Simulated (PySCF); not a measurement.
# C₂H₈N₂OSi: core binding energies at several levels of theory, part 4 of 4

PySCF 2.14.0. Atoms count from 0. Earlier steps stand in the parts before.

## (9) X-ray photoelectron lines: SCAN, X2C

The job: settings as JSON, then the geometry in Å.

```
{"job": {"kind": "xps", "basis": "def2-TZVP"}, "charge": 0, "multiplicity": 1}
C     -1.586862     0.836937     0.680990
N     -0.619168     0.528135    -0.351020
Si    -0.071812    -1.099273    -0.651513
C      1.130857    -1.601245     0.767385
N      1.580260    -0.561034     1.514677
O      1.459504    -2.759819     0.942474
H     -1.371299     0.242141     1.583127
H     -2.635958     0.626978     0.396247
H     -1.527693     1.896812     0.979296
H     -0.679431     1.144605    -1.154458
H      0.667770    -1.079073    -1.946872
H     -1.154283    -2.129792    -0.697618
H      2.250518    -0.724037     2.258061
H      1.295518     0.381877     1.279141
```

With the program's defaults for keys left out, this is: delta-SCF UKS SCAN, def2-TZVP on the ionised atom, pcseg-1 elsewhere, spin-free X2C.

The log of the run:

```text
ground state, core basis on atom 0 (C), 145 functions
  cycle   1  E = -555.63951323  |g| = 8.39e-01
  cycle   2  E = -554.65209967  |g| = 2.20e+00
  cycle   3  E = -555.75472443  |g| = 4.03e-01
  cycle   4  E = -555.78740131  |g| = 1.50e-01
  cycle   5  E = -555.79233077  |g| = 3.56e-02
  cycle   6  E = -555.79263032  |g| = 1.12e-02
  cycle   7  E = -555.79266157  |g| = 2.05e-03
  cycle   8  E = -555.79266387  |g| = 5.33e-04
  cycle   9  E = -555.79266181  |g| = 1.63e-04
  E(ground) = -555.84015377 Eh
hole in C 1s of atom 0
  cycle   1  E = -544.51449870  |g| = 1.46e+00
  cycle   2  E = -541.00437928  |g| = 2.61e+00
  cycle   3  E = -544.29241754  |g| = 1.21e+00
  cycle   4  E = -544.98458030  |g| = 3.93e-01
  cycle   5  E = -545.01523343  |g| = 2.82e-01
  cycle   6  E = -545.04573750  |g| = 1.20e-01
  cycle   7  E = -545.05165850  |g| = 2.99e-02
  cycle   8  E = -545.05202332  |g| = 1.01e-02
  cycle   9  E = -545.05207441  |g| = 4.34e-03
  cycle  10  E = -545.05208474  |g| = 2.26e-03
  cycle  11  E = -545.05208897  |g| = 8.53e-04
  cycle  12  E = -545.05208949  |g| = 3.02e-04
  E(ion) = -545.09801309 Eh   <S^2> = 0.7691   hole on atom = 1.000   binding energy = 292.309 eV
ground state, core basis on atom 1 (N), 145 functions
  cycle   1  E = -555.80565239  |g| = 2.20e-02
  cycle   2  E = -555.80561436  |g| = 2.48e-02
  cycle   3  E = -555.80574863  |g| = 6.02e-03
  cycle   4  E = -555.80575262  |g| = 3.94e-03
  cycle   5  E = -555.80575648  |g| = 1.49e-03
  cycle   6  E = -555.80575871  |g| = 4.03e-04
  E(ground) = -555.85141708 Eh
hole in N 1s of atom 1
  cycle   1  E = -540.22339952  |g| = 1.81e+00
  cycle   2  E = -537.46253828  |g| = 2.54e+00
  cycle   3  E = -540.24610888  |g| = 1.18e+00
  cycle   4  E = -540.77638079  |g| = 5.65e-01
  cycle   5  E = -540.86604470  |g| = 3.16e-01
  cycle   6  E = -540.90966611  |g| = 6.44e-02
  cycle   7  E = -540.91170780  |g| = 1.29e-02
  cycle   8  E = -540.91178724  |g| = 5.96e-03
  cycle   9  E = -540.91180175  |g| = 2.22e-03
  cycle  10  E = -540.91180514  |g| = 7.46e-04
  cycle  11  E = -540.91180572  |g| = 2.18e-04
  E(ion) = -540.95653581 Eh   <S^2> = 0.7640   hole on atom = 1.000   binding energy = 405.310 eV
ground state, core basis on atom 2 (Si), 147 functions
  cycle   1  E = -555.82291923  |g| = 4.40e-02
  cycle   2  E = -555.82277213  |g| = 4.47e-02
  cycle   3  E = -555.82298263  |g| = 2.81e-02
  cycle   4  E = -555.82313674  |g| = 4.19e-03
  cycle   5  E = -555.82314423  |g| = 1.38e-03
  cycle   6  E = -555.82314216  |g| = 3.98e-04
  E(ground) = -555.82930441 Eh
hole in Si 1s of atom 2
  cycle   1  E = -486.87052306  |g| = 2.95e+00
  cycle   2  E = -486.59363507  |g| = 1.93e+00
  cycle   3  E = -487.19078221  |g| = 1.10e+00
  cycle   4  E = -487.71723455  |g| = 4.71e-01
  cycle   5  E = -487.76186400  |g| = 3.04e-01
  cycle   6  E = -487.80305530  |g| = 9.49e-02
  cycle   7  E = -487.80730654  |g| = 1.63e-02
  cycle   8  E = -487.80740252  |g| = 9.26e-03
  cycle   9  E = -487.80744421  |g| = 2.61e-03
  cycle  10  E = -487.80744650  |g| = 9.53e-04
  cycle  11  E = -487.80744649  |g| = 2.95e-04
  E(ion) = -487.82220848 Eh   <S^2> = 0.7522   hole on atom = 1.000   binding energy = 1850.567 eV
hole in Si 2p of atom 2
  cycle   1  E = -551.54564181  |g| = 1.19e+00
  cycle   2  E = -551.21357663  |g| = 1.22e+00
  cycle   3  E = -551.68509723  |g| = 6.33e-01
  cycle   4  E = -551.83760225  |g| = 2.46e-01
  cycle   5  E = -551.85545305  |g| = 1.29e-01
  cycle   6  E = -551.86283845  |g| = 4.10e-02
  cycle   7  E = -551.86365213  |g| = 8.59e-03
  cycle   8  E = -551.86368445  |g| = 3.18e-03
  cycle   9  E = -551.86368844  |g| = 1.37e-03
  cycle  10  E = -551.86368958  |g| = 3.47e-04
  E(ion) = -551.88268456 Eh   <S^2> = 0.7515   hole on atom = 1.003   binding energy = 107.393 eV
  2p3/2 = 107.168 eV   2p1/2 = 107.779 eV
ground state, core basis on atom 3 (C), 145 functions
  cycle   1  E = -555.79875429  |g| = 2.39e-02
  cycle   2  E = -555.79880742  |g| = 1.74e-02
  cycle   3  E = -555.79886584  |g| = 1.26e-02
  cycle   4  E = -555.79889639  |g| = 3.07e-03
  cycle   5  E = -555.79889974  |g| = 5.43e-04
  cycle   6  E = -555.79889760  |g| = 3.35e-04
  E(ground) = -555.84647570 Eh
hole in C 1s of atom 3
  cycle   1  E = -544.47440869  |g| = 1.47e+00
  cycle   2  E = -542.16591209  |g| = 2.22e+00
  cycle   3  E = -544.53250957  |g| = 9.54e-01
  cycle   4  E = -544.86176392  |g| = 5.99e-01
  cycle   5  E = -544.88547881  |g| = 5.36e-01
  cycle   6  E = -545.00934882  |g| = 1.24e-01
  cycle   7  E = -545.01648218  |g| = 2.59e-02
  cycle   8  E = -545.01679642  |g| = 8.12e-03
  cycle   9  E = -545.01683211  |g| = 2.88e-03
  cycle  10  E = -545.01683823  |g| = 1.41e-03
  cycle  11  E = -545.01683938  |g| = 8.00e-04
  cycle  12  E = -545.01683986  |g| = 3.41e-04
  E(ion) = -545.06300054 Eh   <S^2> = 0.7753   hole on atom = 1.000   binding energy = 293.433 eV
ground state, core basis on atom 4 (N), 145 functions
  cycle   1  E = -555.80474671  |g| = 2.69e-02
  cycle   2  E = -555.80435205  |g| = 5.14e-02
  cycle   3  E = -555.80483954  |g| = 1.15e-02
  cycle   4  E = -555.80486064  |g| = 6.07e-03
  cycle   5  E = -555.80486870  |g| = 4.08e-04
  E(ground) = -555.85048943 Eh
hole in N 1s of atom 4
  cycle   1  E = -540.19829377  |g| = 1.80e+00
  cycle   2  E = -538.32779970  |g| = 2.47e+00
  cycle   3  E = -540.46617859  |g| = 9.58e-01
  cycle   4  E = -540.70581038  |g| = 6.51e-01
  cycle   5  E = -540.85012244  |g| = 2.38e-01
  cycle   6  E = -540.87224639  |g| = 9.58e-02
  cycle   7  E = -540.87623235  |g| = 1.14e-02
  cycle   8  E = -540.87630010  |g| = 3.98e-03
  cycle   9  E = -540.87630808  |g| = 1.47e-03
  cycle  10  E = -540.87630940  |g| = 6.65e-04
  cycle  11  E = -540.87630970  |g| = 2.38e-04
  E(ion) = -540.92061299 Eh   <S^2> = 0.7640   hole on atom = 1.000   binding energy = 406.263 eV
ground state, core basis on atom 5 (O), 145 functions
  cycle   1  E = -555.81854103  |g| = 4.70e-02
  cycle   2  E = -555.81658519  |g| = 1.10e-01
  cycle   3  E = -555.81884082  |g| = 1.55e-02
  cycle   4  E = -555.81888810  |g| = 4.74e-03
  cycle   5  E = -555.81889396  |g| = 9.72e-04
  cycle   6  E = -555.81889487  |g| = 3.50e-04
  E(ground) = -555.86395631 Eh
hole in O 1s of atom 5
  cycle   1  E = -535.25542551  |g| = 2.14e+00
  cycle   2  E = -533.60349447  |g| = 2.21e+00
  cycle   3  E = -535.33525176  |g| = 1.17e+00
  cycle   4  E = -536.02740308  |g| = 3.22e-01
  cycle   5  E = -536.05850085  |g| = 1.35e-01
  cycle   6  E = -536.06556291  |g| = 4.40e-02
  cycle   7  E = -536.06638756  |g| = 1.37e-02
  cycle   8  E = -536.06644741  |g| = 8.36e-03
  cycle   9  E = -536.06648170  |g| = 1.85e-03
  cycle  10  E = -536.06648489  |g| = 9.95e-04
  cycle  11  E = -536.06648585  |g| = 4.86e-04
  E(ion) = -536.11400714 Eh   <S^2> = 0.7650   hole on atom = 1.000   binding energy = 537.423 eV
```

It took 52 s on 1 thread of Arm Neoverse V2, shared host; peak memory 0.52 GiB.

The holes in one table. −ε is the ground-state orbital energy:

| hole | stands for | environment | ΔSCF (eV; 2p as the shell's mean) | −ε (eV) | ⟨S²⟩ |
| --- | --- | --- | --- | --- | --- |
| C1s on C0 | C0 | methyl carbon bonded to N | 292.31 | 274.5 | 0.769 |
| N1s on N1 | N1 | nitrogen bonded to C, Si, H | 405.31 | 385.8 | 0.764 |
| Si1s on Si2 | Si2 | silicon bonded to C, N, 2 H | 1850.57 | 1794.5 | 0.752 |
| Si2p on Si2 | Si2 | silicon bonded to C, N, 2 H | 107.37 | 96.4 | 0.752 |
| C1s on C3 | C3 | carbonyl carbon | 293.43 | 275.8 | 0.775 |
| N1s on N4 | N4 | amide-type nitrogen | 406.26 | 386.5 | 0.764 |
| O1s on O5 | O5 | amide-type carbonyl oxygen | 537.42 | 515.5 | 0.765 |

With the spin-orbit splitting: Si2 2p3/2 107.17, 2p1/2 107.78 eV. The table gives each 2p level as the mean over the whole 2p shell (two parts 2p3/2, one part 2p1/2), which differs a little from the single hole in the log.

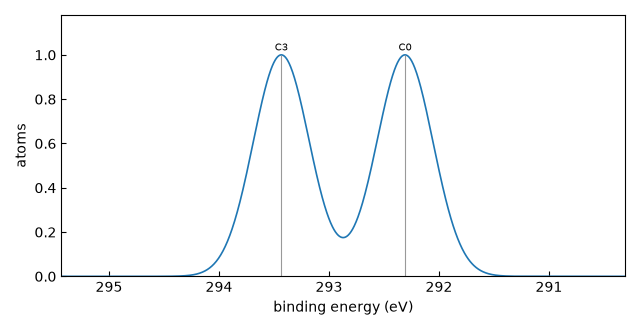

The C1s photoelectron lines, weighted by the number of atoms. Lines are broadened to a width of 0.60 eV (Gaussian).

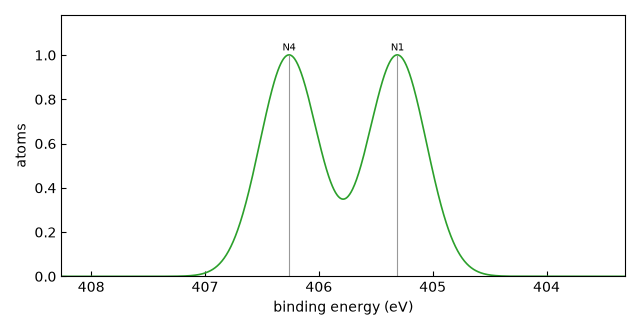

The N1s photoelectron lines, weighted by the number of atoms. Lines are broadened to a width of 0.60 eV (Gaussian).

## (10) Core holes by ΔSCF: SCAN, non-relativistic

Settings changed since step 9:

```diff
@@ -1,2 +1,2 @@
-{"job": {"kind": "xps", "basis": "def2-TZVP"}, "charge": 0, "multiplicity": 1}
+{"job": {"kind": "xps", "x2c": false}, "charge": 0, "multiplicity": 1}
 C     -1.586862     0.836937     0.680990
```

With the program's defaults for keys left out, this is: delta-SCF UKS SCAN, pcX-2 on the ionised atom, pcseg-1 elsewhere, non-relativistic.

The log of the run:

```text
ground state, core basis on atom 0 (C), 159 functions
  cycle   1  E = -554.95543242  |g| = 8.37e-01
  cycle   2  E = -553.98061814  |g| = 2.19e+00
  cycle   3  E = -555.06972509  |g| = 4.00e-01
  cycle   4  E = -555.10165484  |g| = 1.52e-01
  cycle   5  E = -555.10666956  |g| = 3.53e-02
  cycle   6  E = -555.10696152  |g| = 1.12e-02
  cycle   7  E = -555.10699258  |g| = 1.99e-03
  cycle   8  E = -555.10699369  |g| = 5.41e-04
  cycle   9  E = -555.10699296  |g| = 1.88e-04
  E(ground) = -555.15425845 Eh
hole in C 1s of atom 0
  cycle   1  E = -543.83056363  |g| = 1.50e+00
  cycle   2  E = -540.18146254  |g| = 2.79e+00
  cycle   3  E = -543.82520649  |g| = 1.07e+00
  cycle   4  E = -544.27252880  |g| = 5.19e-01
  cycle   5  E = -544.33671303  |g| = 3.21e-01
  cycle   6  E = -544.37926884  |g| = 1.04e-01
  cycle   7  E = -544.38347419  |g| = 2.51e-02
  cycle   8  E = -544.38375308  |g| = 9.24e-03
  cycle   9  E = -544.38379878  |g| = 3.34e-03
  cycle  10  E = -544.38380671  |g| = 2.13e-03
  cycle  11  E = -544.38381042  |g| = 1.03e-03
  cycle  12  E = -544.38381113  |g| = 3.11e-04
  E(ion) = -544.42981692 Eh   <S^2> = 0.7708   hole on atom = 1.000   binding energy = 291.827 eV
ground state, core basis on atom 1 (N), 159 functions
  cycle   1  E = -555.12110300  |g| = 4.87e-02
  cycle   2  E = -555.12103721  |g| = 2.85e-02
  cycle   3  E = -555.12109855  |g| = 2.28e-02
  cycle   4  E = -555.12119942  |g| = 5.82e-03
  cycle   5  E = -555.12120866  |g| = 1.84e-03
  cycle   6  E = -555.12120634  |g| = 4.70e-04
  E(ground) = -555.16659701 Eh
hole in N 1s of atom 1
  cycle   1  E = -539.54575488  |g| = 1.86e+00
  cycle   2  E = -536.72546261  |g| = 2.72e+00
  cycle   3  E = -539.63535811  |g| = 1.14e+00
  cycle   4  E = -540.09344364  |g| = 6.23e-01
  cycle   5  E = -540.21253397  |g| = 3.05e-01
  cycle   6  E = -540.25291908  |g| = 6.60e-02
  cycle   7  E = -540.25507593  |g| = 1.48e-02
  cycle   8  E = -540.25516718  |g| = 7.22e-03
  cycle   9  E = -540.25518930  |g| = 2.21e-03
  cycle  10  E = -540.25519198  |g| = 7.68e-04
  cycle  11  E = -540.25519183  |g| = 2.26e-04
  E(ion) = -540.29982874 Eh   <S^2> = 0.7651   hole on atom = 1.000   binding energy = 404.545 eV
ground state, core basis on atom 2 (Si), 170 functions
  cycle   1  E = -555.14784756  |g| = 2.76e-02
  cycle   2  E = -555.14776337  |g| = 2.84e-02
  cycle   3  E = -555.14785069  |g| = 2.06e-02
  cycle   4  E = -555.14792875  |g| = 6.37e-03
  cycle   5  E = -555.14793651  |g| = 1.62e-03
  cycle   6  E = -555.14793692  |g| = 2.36e-04
  E(ground) = -555.15477001 Eh
hole in Si 1s of atom 2
  cycle   1  E = -486.38246786  |g| = 4.32e+00
  cycle   2  E = -486.13489429  |g| = 2.31e+00
  cycle   3  E = -486.66321046  |g| = 1.24e+00
  cycle   4  E = -487.23478082  |g| = 7.04e-01
  cycle   5  E = -487.36375314  |g| = 3.80e-01
  cycle   6  E = -487.42631156  |g| = 1.29e-01
  cycle   7  E = -487.43347487  |g| = 3.51e-02
  cycle   8  E = -487.43403779  |g| = 1.22e-02
  cycle   9  E = -487.43410680  |g| = 4.01e-03
  cycle  10  E = -487.43411425  |g| = 1.67e-03
  cycle  11  E = -487.43411467  |g| = 3.33e-04
  E(ion) = -487.44841253 Eh   <S^2> = 0.7524   hole on atom = 1.000   binding energy = 1842.384 eV
hole in Si 2p of atom 2
  cycle   1  E = -550.87385835  |g| = 1.23e+00
  cycle   2  E = -550.54631492  |g| = 1.29e+00
  cycle   3  E = -551.02905169  |g| = 6.18e-01
  cycle   4  E = -551.16932519  |g| = 2.58e-01
  cycle   5  E = -551.18832280  |g| = 1.33e-01
  cycle   6  E = -551.19622002  |g| = 4.29e-02
  cycle   7  E = -551.19709042  |g| = 9.57e-03
  cycle   8  E = -551.19712651  |g| = 4.26e-03
  cycle   9  E = -551.19713446  |g| = 1.39e-03
  cycle  10  E = -551.19713534  |g| = 3.65e-04
  E(ion) = -551.21553260 Eh   <S^2> = 0.7518   hole on atom = 1.002   binding energy = 107.192 eV
  2p3/2 = 106.965 eV   2p1/2 = 107.582 eV
ground state, core basis on atom 3 (C), 159 functions
  cycle   1  E = -555.11316367  |g| = 4.38e-02
  cycle   2  E = -555.11321453  |g| = 1.75e-02
  cycle   3  E = -555.11326267  |g| = 1.35e-02
  cycle   4  E = -555.11329528  |g| = 7.64e-03
  cycle   5  E = -555.11330520  |g| = 1.92e-03
  cycle   6  E = -555.11330791  |g| = 4.33e-04
  E(ground) = -555.16067415 Eh
hole in C 1s of atom 3
  cycle   1  E = -543.79036444  |g| = 1.50e+00
  cycle   2  E = -541.42164018  |g| = 2.39e+00
  cycle   3  E = -543.92596017  |g| = 9.00e-01
  cycle   4  E = -544.18038412  |g| = 6.25e-01
  cycle   5  E = -544.21860053  |g| = 5.37e-01
  cycle   6  E = -544.34318022  |g| = 1.09e-01
  cycle   7  E = -544.34854223  |g| = 2.44e-02
  cycle   8  E = -544.34882297  |g| = 7.97e-03
  cycle   9  E = -544.34885466  |g| = 3.00e-03
  cycle  10  E = -544.34886205  |g| = 1.44e-03
  cycle  11  E = -544.34886480  |g| = 8.33e-04
  cycle  12  E = -544.34886374  |g| = 3.58e-04
  E(ion) = -544.39516853 Eh   <S^2> = 0.7783   hole on atom = 1.000   binding energy = 292.944 eV
ground state, core basis on atom 4 (N), 159 functions
  cycle   1  E = -555.11949496  |g| = 4.94e-02
  cycle   2  E = -555.11929677  |g| = 3.89e-02
  cycle   3  E = -555.11933156  |g| = 3.60e-02
  cycle   4  E = -555.11954865  |g| = 1.35e-02
  cycle   5  E = -555.11958830  |g| = 7.73e-04
  cycle   6  E = -555.11958725  |g| = 2.01e-04
  E(ground) = -555.16491438 Eh
hole in N 1s of atom 4
  cycle   1  E = -539.51841063  |g| = 1.86e+00
  cycle   2  E = -537.59668356  |g| = 2.65e+00
  cycle   3  E = -539.84548620  |g| = 9.17e-01
  cycle   4  E = -540.01494125  |g| = 7.08e-01
  cycle   5  E = -540.19102876  |g| = 2.37e-01
  cycle   6  E = -540.21314067  |g| = 9.27e-02
  cycle   7  E = -540.21684791  |g| = 1.21e-02
  cycle   8  E = -540.21692208  |g| = 3.86e-03
  cycle   9  E = -540.21693097  |g| = 1.48e-03
  cycle  10  E = -540.21693158  |g| = 6.73e-04
  cycle  11  E = -540.21693232  |g| = 2.23e-04
  E(ion) = -540.26115384 Eh   <S^2> = 0.7648   hole on atom = 1.000   binding energy = 405.552 eV
ground state, core basis on atom 5 (O), 159 functions
  cycle   1  E = -555.13405768  |g| = 6.18e-02
  cycle   2  E = -555.13233125  |g| = 1.03e-01
  cycle   3  E = -555.13412484  |g| = 3.36e-02
  cycle   4  E = -555.13432774  |g| = 9.01e-03
  cycle   5  E = -555.13434644  |g| = 1.14e-03
  cycle   6  E = -555.13434647  |g| = 4.11e-04
  E(ground) = -555.17921644 Eh
hole in O 1s of atom 5
  cycle   1  E = -534.58386533  |g| = 2.22e+00
  cycle   2  E = -532.89565473  |g| = 2.44e+00
  cycle   3  E = -534.77082986  |g| = 1.11e+00
  cycle   4  E = -535.38262533  |g| = 3.26e-01
  cycle   5  E = -535.41298888  |g| = 1.26e-01
  cycle   6  E = -535.41863206  |g| = 5.38e-02
  cycle   7  E = -535.41983546  |g| = 1.67e-02
  cycle   8  E = -535.41994027  |g| = 8.55e-03
  cycle   9  E = -535.41997557  |g| = 1.59e-03
  cycle  10  E = -535.41997887  |g| = 8.59e-04
  cycle  11  E = -535.41998016  |g| = 4.54e-04
  E(ion) = -535.46695230 Eh   <S^2> = 0.7656   hole on atom = 1.000   binding energy = 536.398 eV
```

It took 54 s on 1 thread of Arm Neoverse V2, shared host; peak memory 0.68 GiB.

The holes in one table. −ε is the ground-state orbital energy:

| hole | stands for | environment | ΔSCF (eV; 2p as the shell's mean) | −ε (eV) | ⟨S²⟩ |
| --- | --- | --- | --- | --- | --- |
| C1s on C0 | C0 | methyl carbon bonded to N | 291.83 | 274.5 | 0.771 |
| N1s on N1 | N1 | nitrogen bonded to C, Si, H | 404.55 | 385.7 | 0.765 |
| Si1s on Si2 | Si2 | silicon bonded to C, N, 2 H | 1842.38 | 1789.4 | 0.752 |
| Si2p on Si2 | Si2 | silicon bonded to C, N, 2 H | 107.17 | 96.4 | 0.752 |
| C1s on C3 | C3 | carbonyl carbon | 292.94 | 275.8 | 0.778 |
| N1s on N4 | N4 | amide-type nitrogen | 405.55 | 386.4 | 0.765 |
| O1s on O5 | O5 | amide-type carbonyl oxygen | 536.40 | 515.2 | 0.766 |

With the spin-orbit splitting: Si2 2p3/2 106.97, 2p1/2 107.58 eV. The table gives each 2p level as the mean over the whole 2p shell (two parts 2p3/2, one part 2p1/2), which differs a little from the single hole in the log.

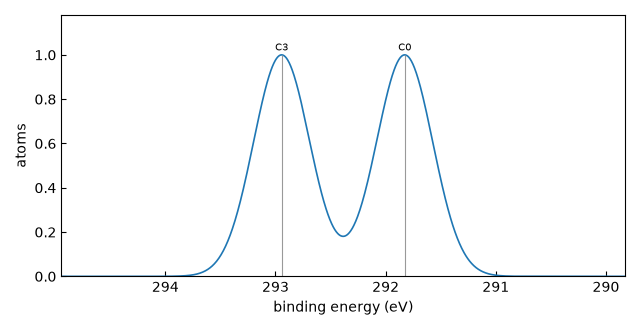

The C1s photoelectron lines, weighted by the number of atoms. Lines are broadened to a width of 0.60 eV (Gaussian).

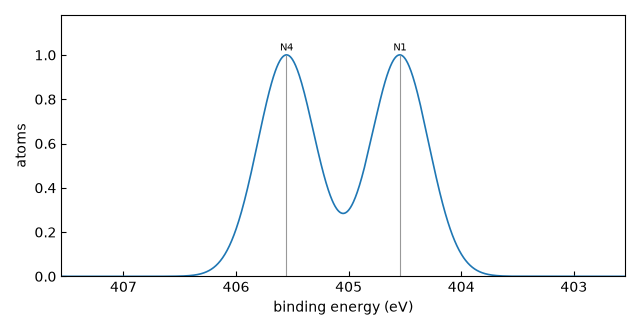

The N1s photoelectron lines, weighted by the number of atoms. Lines are broadened to a width of 0.60 eV (Gaussian).

## (11) Summary of results

The summary covers parts 1 to 4.

| quantity | value |
| --- | --- |
| point group | C1 |
| rotational constants (main isotopes) | 4.79, 1.84, 1.50 GHz |
| C1s binding energies, SCAN/pcX-2 | C3 293.05, C0 291.93 eV |
| N1s binding energies, SCAN/pcX-2 | N4 405.76, N1 404.75 eV |
| Si1s binding energies, SCAN/pcX-2 | Si2 1846.73 eV |
| Si2p binding energies, SCAN/pcX-2 | Si2 107.13 eV |
| O1s binding energies, SCAN/pcX-2 | O5 536.78 eV |
| C1s binding energies, B3LYP/pcX-2 | C3 293.13, C0 292.01 eV |
| N1s binding energies, B3LYP/pcX-2 | N4 405.70, N1 404.67 eV |
| Si1s binding energies, B3LYP/pcX-2 | Si2 1845.44 eV |
| Si2p binding energies, B3LYP/pcX-2 | Si2 107.15 eV |
| O1s binding energies, B3LYP/pcX-2 | O5 536.60 eV |
| C1s binding energies, PBE0/pcX-2 | C3 292.61, C0 291.43 eV |
| N1s binding energies, PBE0/pcX-2 | N4 405.22, N1 404.26 eV |
| Si1s binding energies, PBE0/pcX-2 | Si2 1844.59 eV |
| Si2p binding energies, PBE0/pcX-2 | Si2 106.81 eV |
| O1s binding energies, PBE0/pcX-2 | O5 536.08 eV |
| C1s binding energies, PBE/pcX-2 | C3 291.94, C0 290.99 eV |
| N1s binding energies, PBE/pcX-2 | N4 404.84, N1 403.88 eV |
| Si1s binding energies, PBE/pcX-2 | Si2 1843.31 eV |
| Si2p binding energies, PBE/pcX-2 | Si2 106.37 eV |
| O1s binding energies, PBE/pcX-2 | O5 535.84 eV |
| C1s binding energies, HF/pcX-2 | C3 293.68, C0 291.95 eV |
| N1s binding energies, HF/pcX-2 | N4 405.46, N1 404.41 eV |
| Si1s binding energies, HF/pcX-2 | Si2 1847.97 eV |
| Si2p binding energies, HF/pcX-2 | Si2 106.89 eV |
| O1s binding energies, HF/pcX-2 | O5 536.00 eV |
| C1s binding energies, SCAN/pcX-1 | C3 293.10, C0 291.95 eV |
| N1s binding energies, SCAN/pcX-1 | N4 405.80, N1 404.77 eV |
| Si1s binding energies, SCAN/pcX-1 | Si2 1846.83 eV |
| Si2p binding energies, SCAN/pcX-1 | Si2 107.33 eV |
| O1s binding energies, SCAN/pcX-1 | O5 536.83 eV |
| C1s binding energies, SCAN/def2-TZVP | C3 293.43, C0 292.31 eV |
| N1s binding energies, SCAN/def2-TZVP | N4 406.26, N1 405.31 eV |
| Si1s binding energies, SCAN/def2-TZVP | Si2 1850.57 eV |
| Si2p binding energies, SCAN/def2-TZVP | Si2 107.37 eV |
| O1s binding energies, SCAN/def2-TZVP | O5 537.42 eV |
| C1s binding energies, SCAN/pcX-2, non-relativistic | C3 292.94, C0 291.83 eV |
| N1s binding energies, SCAN/pcX-2, non-relativistic | N4 405.55, N1 404.55 eV |
| Si1s binding energies, SCAN/pcX-2, non-relativistic | Si2 1842.38 eV |
| Si2p binding energies, SCAN/pcX-2, non-relativistic | Si2 107.17 eV |
| O1s binding energies, SCAN/pcX-2, non-relativistic | O5 536.40 eV |

In words: Single values in the summary come from the first sound run of each kind (SCAN/pcX-2), which need not be the best level. The start of the PBE0/def2-SVP relaxation was shaken at random by about 0.01 Å, so part of the energy gained, and of the first lengths quoted, undoes that. The optimisation took 9 steps and gained 0.214 eV; among the close pairs (by a distance rule), Si2–H11 changed most, from 1.444 to 1.495 Å. No frequency check was run at this level, so the end point may be a saddle. At SCAN/pcX-2: N4 (amide-type nitrogen) binds its N1s electron 1.01 eV more tightly than N1 (nitrogen bonded to C, Si, H). At B3LYP/pcX-2: The N1s levels kept as sound span 1.03 eV, from N1 (nitrogen bonded to C, Si, H) up to N4 (amide-type nitrogen). At PBE0/pcX-2: The N1s levels kept as sound span 0.96 eV, from N1 (nitrogen bonded to C, Si, H) up to N4 (amide-type nitrogen). At PBE/pcX-2: C3 (carbonyl carbon) binds its C1s electron 0.95 eV more tightly than C0 (methyl carbon bonded to N). At PBE/pcX-2: N4 (amide-type nitrogen) binds its N1s electron 0.97 eV more tightly than N1 (nitrogen bonded to C, Si, H). At HF/pcX-2: C3 (carbonyl carbon) binds its C1s electron 1.73 eV more tightly than C0 (methyl carbon bonded to N). At SCAN/pcX-2, non-relativistic: C3 (carbonyl carbon) binds its C1s electron 1.12 eV more tightly than C0 (methyl carbon bonded to N).
